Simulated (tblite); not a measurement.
# B6H10S: geometry relaxation

The run: geometry relaxation of B6H10S (nido-B6H10 (SH for H, site c on B)). Method and program: GFN2-xTB geometry optimisation, gas phase (tblite 0.8.0).

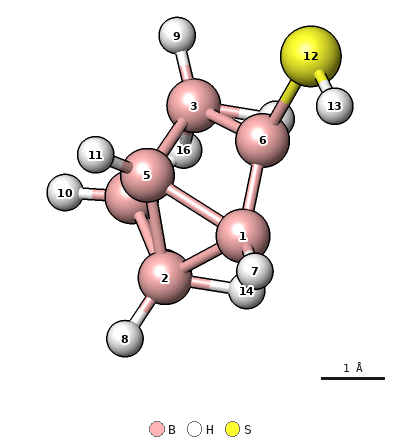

**Figure 1.** The structure as given in the input (ball-and-stick view, seen at a tilt; atoms are numbered from 1 in the order of the input).

Input:
```
{"job": {"xc": "GFN2-xTB", "basis": "xTB", "kind": "relax"}, "charge": 0, "multiplicity": 1}
B     -0.899500    -1.114600     0.128000
B     -1.097000     0.330100     1.117500
B      0.993000     0.713600    -0.770400
B      0.071800     1.619300     0.546000
B      0.545000    -0.075900     0.732800
B      0.227600    -0.888000    -0.978700
H     -1.310600    -2.122600     0.571700
H     -1.624800     0.381900     2.171000
H      2.052400     1.014100    -1.167300
H      0.529600     2.466300     1.218200
H      1.328800    -0.489100     1.490900
S      1.228300    -2.165200    -1.908600
H      0.525200    -3.221400    -1.517700
H     -1.853700    -0.196600     0.177000
H     -1.192600     1.669200     0.583200
H      0.251500     1.883200    -0.679600
H      0.218300     0.207800    -1.723900
```

The first line tells a small driver script what to run in tblite; the rest is the geometry in Å.

Hardware: 1 CPU thread, shared host.

Command:
```bash
OMP_NUM_THREADS=1 python <driver script> task.json out
```

What the program printed:
```
step      E/eV     max force
  0    -426.59663    0.287
  1    -426.60008    0.135
  2    -426.60148    0.061
  3    -426.60195    0.055
  4    -426.60236    0.056
  5    -426.60256    0.048
  6    -426.60275    0.031
  7    -426.60286    0.025
  8    -426.60292    0.015
  9    -426.60296    0.017
 10    -426.60300    0.017
 11    -426.60304    0.015
 12    -426.60306    0.016
 13    -426.60308    0.015
 14    -426.60310    0.011
 15    -426.60312    0.011
 16    -426.60313    0.013
 17    -426.60315    0.013
 18    -426.60317    0.011
 19    -426.60319    0.009
 20    -426.60321    0.009
 21    -426.60323    0.012
 22    -426.60325    0.012
 23    -426.60327    0.010
 24    -426.60328    0.010
 25    -426.60330    0.013
 26    -426.60334    0.019
 27    -426.60377    0.047
 28    -426.60332    0.011
 29    -426.60329    0.006
 30    -426.60336    0.016
 31    -426.60392    0.036
 32    -426.60334    0.011
 33    -426.60332    0.007
 34    -426.60346    0.021
 35    -426.60312    0.012
 36    -426.60533    0.061
 37    -426.60031    0.093
 38    -426.60947    0.109
 39    -426.61465    0.546
 40    -426.62249    0.128
 41    -426.62794    0.160
 42    -426.63022    0.201
 43    -426.63236    0.177
 44    -426.64003    0.158
 45    -426.64233    0.135
 46    -426.64499    0.113
 47    -426.64678    0.108
 48    -426.64860    0.112
 49    -426.64986    0.128
 50    -426.65098    0.097
 51    -426.65175    0.066
 52    -426.65221    0.051
 53    -426.65247    0.043
 54    -426.65271    0.046
 55    -426.65299    0.045
 56    -426.65330    0.052
 57    -426.65359    0.039
 58    -426.65381    0.034
 59    -426.65403    0.037
 60    -426.65429    0.038
 61    -426.65454    0.036
 62    -426.65474    0.033
 63    -426.65485    0.021
 64    -426.65492    0.019
 65    -426.65499    0.019
 66    -426.65506    0.025
 67    -426.65511    0.021
 68    -426.65515    0.016
 69    -426.65517    0.009
 70    -426.65519    0.013
 71    -426.65522    0.018
 72    -426.65524    0.017
 73    -426.65527    0.013
 74    -426.65528    0.009
 75    -426.65529    0.008
 76    -426.65530    0.012
 77    -426.65532    0.012
 78    -426.65533    0.008
 79    -426.65534    0.006
 80    -426.65535    0.006
 81    -426.65535    0.007
 82    -426.65536    0.006
 83    -426.65536    0.003
```

Trajectory as extended XYZ (Å, eV, eV/Å), 6 of the 12 frames kept, from step=0 to step=83:
```
17
Properties=species:S:1:pos:R:3:forces:R:3 step=0 energy=-426.59663
B    -0.8995   -1.1146    0.1280   -0.1310   0.0500   0.0550
B    -1.0970    0.3301    1.1175    0.0090   0.0160   0.1970
B     0.9930    0.7136   -0.7704   -0.1260  -0.0870   0.0710
B     0.0718    1.6193    0.5460   -0.0220  -0.1070   0.1720
B     0.5450   -0.0759    0.7328   -0.1040   0.1140  -0.2420
B     0.2276   -0.8880   -0.9787    0.1680   0.0440  -0.0740
H    -1.3106   -2.1226    0.5717   -0.0020  -0.0640   0.0350
H    -1.6248    0.3819    2.1710    0.0250  -0.0150  -0.1510
H     2.0524    1.0141   -1.1673    0.0390   0.0230  -0.0140
H     0.5296    2.4663    1.2182    0.0200   0.0180  -0.0070
H     1.3288   -0.4891    1.4909    0.0900  -0.0380   0.1320
S     1.2283   -2.1652   -1.9086   -0.0030   0.0080  -0.0070
H     0.5252   -3.2214   -1.5177    0.0020  -0.0120  -0.0050
H    -1.8537   -0.1966    0.1770   -0.0280   0.0240   0.0140
H    -1.1926    1.6692    0.5832    0.0130  -0.0330  -0.0230
H     0.2515    1.8832   -0.6796    0.0370   0.0590  -0.1510
H     0.2183    0.2078   -1.7239    0.0130  -0.0010  -0.0030
17
Properties=species:S:1:pos:R:3:forces:R:3 step=15 energy=-426.60312
B    -0.9098   -1.1111    0.1297   -0.0050   0.0050  -0.0020
B    -1.0920    0.3228    1.1295    0.0010  -0.0020   0.0040
B     0.9834    0.7204   -0.7736   -0.0050   0.0020  -0.0040
B     0.0708    1.6115    0.5580   -0.0080   0.0060  -0.0030
B     0.5452   -0.0743    0.7261   -0.0020  -0.0020  -0.0050
B     0.2319   -0.8858   -0.9739    0.0070  -0.0040  -0.0070
H    -1.3121   -2.1247    0.5758   -0.0020  -0.0050   0.0010
H    -1.6333    0.3777    2.1684    0.0020   0.0030  -0.0050
H     2.0490    1.0170   -1.1650    0.0030  -0.0040   0.0010
H     0.5347    2.4665    1.2165    0.0010  -0.0020   0.0010
H     1.3318   -0.4867    1.4922    0.0060  -0.0030   0.0040
S     1.2289   -2.1625   -1.9075    0.0010   0.0030   0.0030
H     0.5280   -3.2222   -1.5204    0.0010   0.0010   0.0000
H    -1.8592   -0.1937    0.1793    0.0040   0.0000   0.0030
H    -1.1880    1.6690    0.5751    0.0000   0.0070   0.0000
H     0.2625    1.8801   -0.6925   -0.0010  -0.0030   0.0050
H     0.2213    0.2080   -1.7274   -0.0030  -0.0030   0.0040
17
Properties=species:S:1:pos:R:3:forces:R:3 step=30 energy=-426.60336
B    -0.9133   -1.1149    0.1302    0.0000  -0.0030  -0.0010
B    -1.0850    0.3077    1.1378    0.0010   0.0030  -0.0010
B     0.9763    0.7232   -0.7751    0.0040  -0.0040  -0.0100
B     0.0588    1.6136    0.5617   -0.0130   0.0070   0.0050
B     0.5441   -0.0753    0.7256    0.0020  -0.0050   0.0020
B     0.2313   -0.8873   -0.9719   -0.0040   0.0040   0.0010
H    -1.3199   -2.1289    0.5719    0.0000  -0.0020  -0.0030
H    -1.6346    0.3783    2.1703    0.0020  -0.0080   0.0050
H     2.0456    1.0103   -1.1641    0.0030   0.0040  -0.0020
H     0.5390    2.4609    1.2187    0.0050   0.0000   0.0010
H     1.3391   -0.4845    1.4854   -0.0020   0.0060   0.0070
S     1.2367   -2.1584   -1.9008   -0.0030  -0.0040  -0.0040
H     0.5338   -3.2204   -1.5241    0.0010  -0.0040   0.0020
H    -1.8559   -0.1930    0.1803   -0.0020   0.0010   0.0000
H    -1.1867    1.7014    0.5651    0.0000   0.0020  -0.0040
H     0.2677    1.8732   -0.6939    0.0040   0.0030   0.0010
H     0.2162    0.2061   -1.7270    0.0010   0.0000   0.0010
17
Properties=species:S:1:pos:R:3:forces:R:3 step=52 energy=-426.65221
B    -0.9406   -1.1573    0.1325    0.0090  -0.0110  -0.0210
B    -1.0407    0.1678    1.2038    0.0170  -0.0070   0.0150
B     0.9418    0.7241   -0.8013    0.0110  -0.0160  -0.0100
B    -0.0648    1.6614    0.5957   -0.0270  -0.0430   0.0030
B     0.5312   -0.0674    0.7194    0.0100  -0.0130   0.0100
B     0.2239   -0.9003   -0.9643   -0.0250   0.0020   0.0000
H    -1.3806   -2.1830    0.5113    0.0190   0.0050  -0.0090
H    -1.6202    0.2953    2.2096   -0.0210   0.0100   0.0250
H     2.0274    0.9577   -1.1854    0.0160   0.0090   0.0080
H     0.5918    2.3802    1.2560   -0.0070   0.0310   0.0200
H     1.3721   -0.3957    1.4699    0.0170   0.0050  -0.0020
S     1.2703   -2.1462   -1.8645   -0.0120   0.0070  -0.0160
H     0.5860   -3.2343   -1.5275   -0.0170   0.0090   0.0360
H    -1.8409   -0.2020    0.2049   -0.0060  -0.0010  -0.0240
H    -1.1751    2.0813    0.4495    0.0100   0.0060  -0.0040
H     0.3292    1.8374   -0.6871    0.0050   0.0110  -0.0090
H     0.1823    0.1931   -1.7327   -0.0010  -0.0040  -0.0240
17
Properties=species:S:1:pos:R:3:forces:R:3 step=67 energy=-426.65511
B    -0.9349   -1.1548    0.1257   -0.0150   0.0050   0.0000
B    -1.0352    0.1607    1.2081   -0.0010  -0.0030  -0.0030
B     0.9504    0.7270   -0.7999    0.0020   0.0020  -0.0050
B    -0.0715    1.6586    0.6015    0.0000  -0.0080  -0.0130
B     0.5363   -0.0673    0.7172    0.0020   0.0000   0.0000
B     0.2195   -0.8904   -0.9784   -0.0130   0.0160   0.0030
H    -1.3611   -2.1890    0.4961   -0.0040   0.0020  -0.0010
H    -1.6214    0.2868    2.2114    0.0070   0.0000   0.0040
H     2.0389    0.9607   -1.1768    0.0030   0.0050   0.0010
H     0.5730    2.3855    1.2667   -0.0020   0.0020   0.0030
H     1.3823   -0.3932    1.4636   -0.0010  -0.0050  -0.0010
S     1.2333   -2.1537   -1.8859    0.0170  -0.0100  -0.0070
H     0.5682   -3.2266   -1.4710    0.0020  -0.0020   0.0050
H    -1.8378   -0.2082    0.2006    0.0040  -0.0050   0.0060
H    -1.1796    2.0759    0.4379   -0.0010   0.0000  -0.0010
H     0.3393    1.8396   -0.6831    0.0060   0.0010   0.0040
H     0.1934    0.2004   -1.7435   -0.0050   0.0000   0.0030
17
Properties=species:S:1:pos:R:3:forces:R:3 step=83 energy=-426.65536
B    -0.9397   -1.1531    0.1220    0.0010   0.0020   0.0020
B    -1.0334    0.1592    1.2093   -0.0010  -0.0020   0.0000
B     0.9516    0.7279   -0.8007    0.0000   0.0000   0.0000
B    -0.0722    1.6576    0.5999    0.0010   0.0010  -0.0020
B     0.5362   -0.0689    0.7139   -0.0010  -0.0010   0.0000
B     0.2155   -0.8868   -0.9814    0.0000  -0.0020  -0.0010
H    -1.3661   -2.1882    0.4902   -0.0010   0.0020  -0.0010
H    -1.6124    0.2848    2.2169   -0.0010  -0.0010  -0.0010
H     2.0406    0.9601   -1.1772    0.0010   0.0000  -0.0010
H     0.5678    2.3852    1.2690    0.0000   0.0000   0.0000
H     1.3819   -0.3983    1.4592    0.0000   0.0000  -0.0010
S     1.2339   -2.1529   -1.8838   -0.0010   0.0010   0.0000
H     0.5742   -3.2253   -1.4588    0.0020   0.0000   0.0010
H    -1.8413   -0.2073    0.2060    0.0010   0.0000   0.0000
H    -1.1805    2.0726    0.4318   -0.0010   0.0000   0.0030
H     0.3451    1.8424   -0.6813    0.0000   0.0000  -0.0010
H     0.1918    0.2029   -1.7450   -0.0010   0.0010   0.0000
```

Results in brief:

```csv
quantity,value
outcome,converged
total energy,−426.6554 eV
wall time,0.88 s
peak memory,0.17 GiB
```

Hardware: one thread of Intel Xeon Platinum 8175M. The machine was shared with other jobs.
